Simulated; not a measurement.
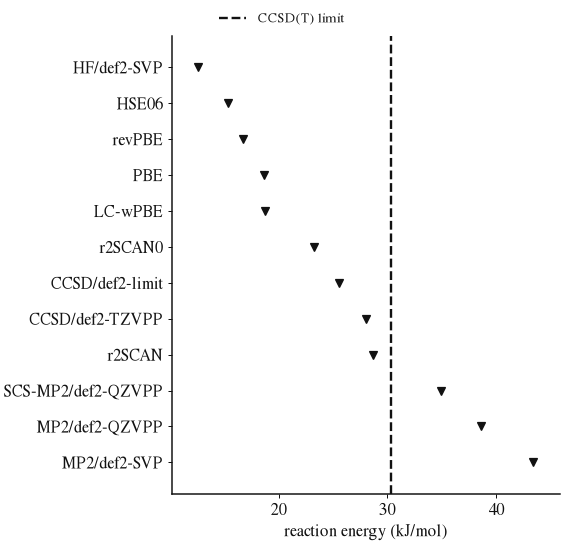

Electronic reaction energy of CH₄FGaOS (C[O][Ga]([F])[SH]) + H₂ ([H][H]) → GaH₂SF ([F][GaH][SH]) + CH₄O (CO) (SMILES in brackets) at several levels (functionals in def2-TZVPP unless a basis is named), isolated molecules at PBE0-D4 triple-zeta geometries, minima by their frequencies, no zero-point or thermal terms. The line is frozen-core CCSD(T) at the basis limit (MP2 extrapolated from triple and quadruple zeta, plus CCSD(T) less MP2 in a smaller set). The distance of HF/def2-SVP, CCSD/def2-TZVPP, SCS-MP2/def2-QZVPP, MP2/def2-QZVPP and MP2/def2-SVP to the limit includes basis error.

Which level comes closest to the line (CCSD(T) limit), and which misses most?

Closest r2SCAN (28.7 kJ/mol), against 30.3 kJ/mol; farthest HF/def2-SVP (12.6 kJ/mol).

Give the values.

```csv
level,kJ/mol,less CCSD(T) limit
HF/def2-SVP,12.6,−17.7
HSE06,15.4,−15.0
revPBE,16.7,−13.6
PBE,18.7,−11.6
LC-wPBE,18.7,−11.6
r2SCAN0,23.3,−7.1
CCSD/def2-limit,25.5,−4.8
CCSD/def2-TZVPP,28.0,−2.3
r2SCAN,28.7,−1.6
SCS-MP2/def2-QZVPP,34.9,4.6
MP2/def2-QZVPP,38.6,8.3
MP2/def2-SVP,43.4,13.0
CCSD(T) limit,30.3,0.0
```

Caveats: no scalar relativity up to krypton; outer-core shells are correlated without core-valence functions, which makes the correlated values less sure; one conformer of each flexible molecule.
